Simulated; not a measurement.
Molecular dynamics, with input and output: SiNH$_{7}$Cl$_{2}$O (part 4 of 4)

Continued. System: SiNH$_{7}$Cl$_{2}$O. Method: UKS BHLYP/STO-3G. It belongs to a series of runs on one base structure; here: dynamics from the start.

Geometry of the input (Å):
```
Si -1.3007  -0.4470  -0.3322
H  -0.1740  -0.9153  1.0891
Cl -0.4101  -1.4591  -1.8490
Cl -2.6725  0.9369  -0.9869
H  -2.2749  -1.3921  0.2252
H  1.2236  0.6133  0.3596
N  0.1846  1.0700  -0.3513
H  0.7747  -0.7642  1.3016
O  1.8844  -0.1474  1.1467
H  0.4803  1.3009  -1.2913
H  -0.1478  1.9158  0.0917
H  2.4324  -0.7118  0.5968
```

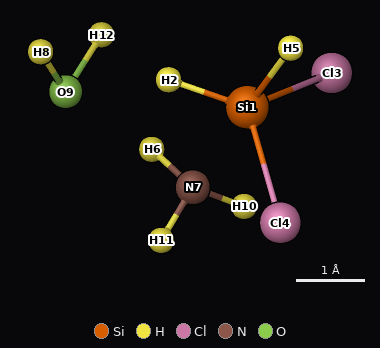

Figure 1. The geometry at step 126 of the log (ball-and-stick view, seen at a tilt; atoms are numbered from 1 in the order of the input).

**Trajectory as extended XYZ, continued**
```
12
Properties=species:S:1:pos:R:3:forces:R:3 step=101 time_fs=50.5 energy=-36160.78557 temperature=1039.2
Si   -1.3738   -0.5348   -0.1733   -1.5559  -2.0518  -8.2256
H    -1.1396   -0.2708    1.0219    1.9204   1.4651   7.2958
Cl   -0.3970   -1.3892   -1.9169    0.2394  -0.8092   0.2127
Cl   -2.5847    0.9605   -0.9731   -1.5476   0.3965  -0.0522
H    -2.2451   -1.7235    0.0055    0.3815   0.9647  -0.2442
H     0.9858    0.5988    0.1485   -1.7969   0.0727  -1.2820
N     0.0901    0.8615   -0.5344    2.9821   2.0508   2.6025
H     1.3261   -0.4685    1.8743    1.1967   0.2315  -1.2173
O     1.9156   -0.0320    1.1577   -4.4708   5.1776   3.3650
H     0.5423    1.0072   -1.5192   -1.5429   0.1066   1.9450
H    -0.2419    1.8341   -0.0873    1.0032  -2.4017  -2.0108
H     2.3948   -0.7073    0.7722    3.1909  -5.2028  -2.3889
12
Properties=species:S:1:pos:R:3:forces:R:3 step=105 time_fs=52.5 energy=-36161.69989 temperature=1728.0
Si   -1.4030   -0.5302   -0.1974    0.0925  -2.0695  -1.5325
H    -1.0531   -0.2299    1.1303    0.2701  -0.2605   1.0450
Cl   -0.3918   -1.3893   -1.9103    0.2290  -0.7457   0.1307
Cl   -2.5774    0.9550   -0.9616   -2.0180   1.1624  -0.4304
H    -2.3023   -1.7542   -0.0670    0.8499   1.7187   0.0783
H     0.8915    0.6166    0.1074    1.3972  -1.1438   0.3471
N     0.1029    0.8574   -0.5343    0.2676  -0.5062   1.0427
H     1.3326   -0.4301    1.9018    1.3031  -0.4574  -1.2610
O     1.9249   -0.0180    1.1652    0.7252  -1.0989  -1.1144
H     0.4756    1.0215   -1.4785   -0.0036   0.0132  -0.4643
H    -0.1489    1.7545   -0.1391   -0.9184   1.6378  -0.0256
H     2.4748   -0.8014    0.6788   -2.1947   1.7499   2.1841
12
Properties=species:S:1:pos:R:3:forces:R:3 step=109 time_fs=54.5 energy=-36160.79027 temperature=1043.1
Si   -1.4320   -0.5285   -0.2240    2.4704  -1.4692   2.8429
H    -0.9548   -0.1958    1.2905   -1.1969  -1.2758  -2.9040
Cl   -0.3865   -1.3902   -1.9036    0.2168  -0.7287   0.0279
Cl   -2.5722    0.9507   -0.9506   -2.5378   1.9868  -0.8264
H    -2.3294   -1.7227   -0.1365    0.5144   1.2685   0.3763
H     0.8500    0.5913    0.0809    3.7387  -1.8278   1.8063
N     0.1163    0.8519   -0.5314   -2.4508  -1.9047   0.0565
H     1.3843   -0.4098    1.8867   -0.1264  -1.3413   0.4843
O     1.9352   -0.0054    1.1704    2.8439  -1.8163  -3.6318
H     0.4081    1.0361   -1.4565    1.2071  -0.2039  -2.7229
H    -0.0882    1.7360   -0.1919   -1.7573   4.0109   1.5497
H     2.4869   -0.8475    0.6554   -2.9222   3.3015   2.9410
12
Properties=species:S:1:pos:R:3:forces:R:3 step=114 time_fs=57.0 energy=-36160.99828 temperature=1189.7
Si   -1.4631   -0.5289   -0.2521    5.2126  -0.0906   4.0722
H    -0.8955   -0.2199    1.3418   -1.7886  -1.4642  -3.6477
Cl   -0.3794   -1.3925   -1.8951    0.2145  -0.8841  -0.1293
Cl   -2.5697    0.9485   -0.9381   -3.1857   2.9331  -1.2321
H    -2.3426   -1.6251   -0.2026   -0.8053  -0.5854   0.5918
H     0.9590    0.4825    0.1160   -0.4170   0.7287  -0.9854
N     0.1258    0.8409   -0.5265    0.2414   2.6784   0.8249
H     1.4447   -0.4470    1.8892   -0.3143   0.0119   0.3840
O     1.9561    0.0054    1.1663   -1.3057   2.2778   0.6065
H     0.3779    1.0387   -1.5398    0.3596  -0.8657   1.0219
H    -0.0879    1.8667   -0.1951    0.2766  -2.4176  -0.1746
H     2.3691   -0.7568    0.7611    1.5119  -2.3223  -1.3322
12
Properties=species:S:1:pos:R:3:forces:R:3 step=118 time_fs=59.0 energy=-36160.72242 temperature=986.7
Si   -1.4804   -0.5297   -0.2684    6.0011   0.0633   3.5048
H    -0.9222   -0.3010    1.2302   -1.5818  -1.2016  -2.6882
Cl   -0.3735   -1.3954   -1.8885    0.1826  -0.9920  -0.1677
Cl   -2.5715    0.9502   -0.9296   -3.4210   3.5037  -1.3973
H    -2.3823   -1.5645   -0.2311   -1.3837  -1.4536   0.5253
H     1.0476    0.4152    0.1165   -2.3485   1.9617  -1.5477
N     0.1331    0.8386   -0.5204    1.6566   2.4408   0.0589
H     1.4788   -0.4816    1.9094   -0.0420   1.5243  -0.3858
O     1.9707    0.0191    1.1634   -2.8068   2.6543   3.0107
H     0.3737    1.0075   -1.5819   -0.0488  -0.7415   2.5153
H    -0.0853    1.8995   -0.1964    0.7745  -3.3401  -0.4352
H     2.3189   -0.7609    0.8079    3.0178  -4.4192  -2.9932
12
Properties=species:S:1:pos:R:3:forces:R:3 step=122 time_fs=61.0 energy=-36161.53041 temperature=1599.3
Si   -1.4898   -0.5306   -0.2802    3.3854  -2.0300  -0.2498
H    -1.0053   -0.4266    1.0246    0.0521  -0.4618   1.3470
Cl   -0.3674   -1.3994   -1.8821    0.1025  -0.9657  -0.1282
Cl   -2.5770    0.9557   -0.9226   -3.2432   3.7825  -1.3760
H    -2.4696   -1.5535   -0.2403   -0.3687  -0.5134   0.2288
H     1.0519    0.4188    0.0609   -2.2741   1.7519  -0.9114
N     0.1448    0.8424   -0.5138    1.6718  -1.0881   0.1602
H     1.5095   -0.4642    1.9184   -0.3264   1.1003  -0.0036
O     1.9796    0.0374    1.1663    1.3141  -4.8296  -1.0914
H     0.3696    0.9492   -1.5374    0.1748  -0.2054   0.7705
H    -0.0561    1.8168   -0.2110    0.2015  -0.0237   0.4666
H     2.3671   -0.8983    0.7584   -0.6898   3.4831   0.7874
12
Properties=species:S:1:pos:R:3:forces:R:3 step=126 time_fs=63.0 energy=-36160.66022 temperature=943.0
Si   -1.4948   -0.5342   -0.2928   -0.7226  -3.5958  -5.9896
H    -1.0819   -0.5712    0.8810    2.5734  -0.1663   7.1757
Cl   -0.3612   -1.4044   -1.8758    0.0363  -0.8574  -0.1214
Cl   -2.5861    0.9654   -0.9171   -2.7602   3.7258  -1.1951
H    -2.5702   -1.5616   -0.2410    0.9485   0.6468  -0.1548
H     0.9801    0.4834   -0.0238    1.4641  -0.4447   1.6623
N     0.1603    0.8431   -0.5069   -1.5300  -3.7701   0.0163
H     1.5278   -0.4064    1.9285   -0.5746   0.1400   0.6525
O     1.9911    0.0456    1.1672    2.3203  -4.8286  -2.6271
H     0.3730    0.8828   -1.4704    0.5727   0.3003  -2.6962
H    -0.0214    1.7402   -0.2058   -0.7887   4.3102   1.5385
H     2.3983   -0.9253    0.7294   -1.5392   4.5399   1.7389
12
Properties=species:S:1:pos:R:3:forces:R:3 step=130 time_fs=65.0 energy=-36161.58415 temperature=1637.4
Si   -1.5001   -0.5427   -0.3121   -0.0278  -3.9072  -0.7851
H    -1.0753   -0.7218    0.9699    1.1178   0.2292   2.1643
Cl   -0.3550   -1.4103   -1.8696    0.0725  -0.9061  -0.3225
Cl   -2.5981    0.9790   -0.9129   -2.3023   3.4903  -0.9825
H    -2.6372   -1.5478   -0.2473    1.4547   0.9539  -0.4586
H     0.9667    0.5316   -0.0447    4.2877  -1.8470   3.3606
N     0.1712    0.8357   -0.5003   -4.8246   1.2484  -1.0746
H     1.5269   -0.3402    1.9585    0.0267   0.0215  -0.1465
O     2.0076    0.0429    1.1625   -0.0442   0.1479  -0.1492
H     0.3949    0.8276   -1.4885    0.0791   0.6939  -1.1998
H    -0.0098    1.7950   -0.1539   -0.0248   0.1583  -0.4692
H     2.3775   -0.7942    0.7602    0.1852  -0.2829   0.0631
12
Properties=species:S:1:pos:R:3:forces:R:3 step=134 time_fs=67.0 energy=-36161.14670 temperature=1316.0
Si   -1.5054   -0.5564   -0.3327    1.7735  -3.3293   4.0934
H    -1.0246   -0.8622    1.1473   -0.4354   1.1236  -2.6526
Cl   -0.3486   -1.4173   -1.8638    0.1494  -1.0931  -0.6268
Cl   -2.6126    0.9965   -0.9097   -1.8902   3.0402  -0.7765
H    -2.6512   -1.5001   -0.2705    1.0172   0.3739  -0.5158
H     1.0842    0.5220    0.0438   -1.3233   0.1416   0.0809
N     0.1713    0.8303   -0.4958    0.5416   1.4465   0.6475
H     1.5271   -0.2731    1.9824    0.5499  -0.1080  -0.9912
O     2.0234    0.0418    1.1581   -3.5096   7.1490   3.4797
H     0.4201    0.7987   -1.5487   -0.4609   1.0028   1.8924
H    -0.0011    1.8641   -0.1164    0.4082  -2.5793  -1.7826
H     2.3734   -0.6923    0.7833    3.1798  -7.1678  -2.8484
12
Properties=species:S:1:pos:R:3:forces:R:3 step=138 time_fs=69.0 energy=-36160.90982 temperature=1128.1
Si   -1.5083   -0.5746   -0.3481    3.1509  -1.3986   5.0525
H    -0.9872   -0.9615    1.2341   -0.9031   1.4600  -3.8348
Cl   -0.3421   -1.4254   -1.8587    0.2313  -1.2437  -0.8622
Cl   -2.6292    1.0172   -0.9074   -1.3688   2.3704  -0.5157
H    -2.6290   -1.4400   -0.3128   -0.2548  -0.8223  -0.3949
H     1.1657    0.5117    0.1429   -3.3032   0.5768  -1.4236
N     0.1719    0.8286   -0.4898    2.5678  -0.1935   1.5816
H     1.5434   -0.2131    1.9764   -0.2492  -0.9921   0.3284
O     2.0331    0.0539    1.1594    1.6926  -0.4580  -2.4024
H     0.4295    0.8069   -1.5457   -0.3873   0.8422   2.0950
H     0.0208    1.8455   -0.1419    0.0035  -1.5197  -1.3305
H     2.4585   -0.7977    0.7309   -1.1796   1.3786   1.7065
12
Properties=species:S:1:pos:R:3:forces:R:3 step=142 time_fs=71.0 energy=-36160.90426 temperature=1129.0
Si   -1.5069   -0.5947   -0.3567    3.3925   0.2055   4.4516
H    -0.9832   -1.0057    1.1780   -0.9255   1.4697  -3.5265
Cl   -0.3354   -1.4349   -1.8546    0.3474  -1.2456  -0.9933
Cl   -2.6473    1.0405   -0.9056   -0.6805   1.5824  -0.1877
H    -2.6158   -1.4102   -0.3704   -1.2100  -1.5849  -0.2971
H     1.1279    0.5216    0.1902   -2.6767   0.2957  -1.8357
N     0.1790    0.8260   -0.4793    2.0056  -3.2813   2.7998
H     1.5532   -0.1881    1.9786   -0.2188  -1.0384   0.4734
O     2.0458    0.0662    1.1563    2.8396  -2.9641  -3.2717
H     0.4265    0.8454   -1.4717    0.4953   0.1041  -0.6779
H     0.0413    1.7788   -0.2138   -0.8698   2.4239   0.4504
H     2.5114   -0.8754    0.7288   -2.4991   4.0329   2.6147
12
Properties=species:S:1:pos:R:3:forces:R:3 step=146 time_fs=73.0 energy=-36162.07612 temperature=2017.9
Si   -1.5013   -0.6146   -0.3594    0.8598   0.7038   1.5164
H    -1.0126   -0.9953    0.9931   -0.1829   0.8836  -0.9915
Cl   -0.3283   -1.4457   -1.8514    0.4952  -1.1514  -1.0620
Cl   -2.6661    1.0655   -0.9041    0.0406   0.7512   0.1592
H    -2.6430   -1.4363   -0.4392   -0.4070  -0.9002  -0.1360
H     0.9955    0.5416    0.1729    0.7575  -0.5188  -0.1601
N     0.1910    0.8155   -0.4614   -1.8639  -0.9308   1.8777
H     1.5578   -0.2000    1.9934    0.7519  -0.1245  -0.9687
O     2.0646    0.0722    1.1460   -0.0079  -0.9082   0.2364
H     0.4426    0.8877   -1.4214    1.2434  -0.7082  -2.3112
H     0.0310    1.7898   -0.2728   -0.9151   1.8476   1.0867
H     2.4768   -0.8134    0.8195   -0.7716   1.0558   0.7531
12
Properties=species:S:1:pos:R:3:forces:R:3 step=150 time_fs=75.0 energy=-36160.98683 temperature=1197.2
Si   -1.4946   -0.6335   -0.3606   -3.5519   2.0711  -5.7227
H    -1.0433   -0.9556    0.7850    2.1723  -0.9807   5.6860
Cl   -0.3206   -1.4578   -1.8495    0.6322  -1.1093  -1.1405
Cl   -2.6848    1.0913   -0.9024    0.5616  -0.0280   0.4373
H    -2.6841   -1.4955   -0.5124    0.9532   0.2513   0.2483
H     0.9004    0.5390    0.1597    5.2268  -1.6041   3.3342
N     0.1973    0.8035   -0.4402   -6.4915   4.7816  -4.5360
H     1.5869   -0.2163    1.9770    0.3839   0.8317  -0.6225
O     2.0831    0.0774    1.1364   -3.6587   5.8085   3.1473
H     0.5007    0.9039   -1.4420    0.4704  -1.1473   0.7744
H    -0.0108    1.8604   -0.2927    0.0604  -2.1828   0.7708
H     2.4238   -0.7346    0.9321    3.2413  -6.6920  -2.3766
```

**Key numbers**

```tsv
quantity	value
outcome	finished
mean temperature over the second half	1293 K
trajectory	150 steps, 75 fs
ensemble	nve
temperature in the input	300.0 K
time step	0.5 fs
potential energy (last step)	−36160.9870 eV
mean-field energy (last step)	−36160.9870 eV
largest force (length of the vector) (last step)	9.251 eV/Å
wall time	9.4 min
peak memory	0.17 GiB
```

**Notes**

So short a trajectory is not equilibrated.

Hardware: one thread of Arm Neoverse V2. The host was shared, and the program was a development build.
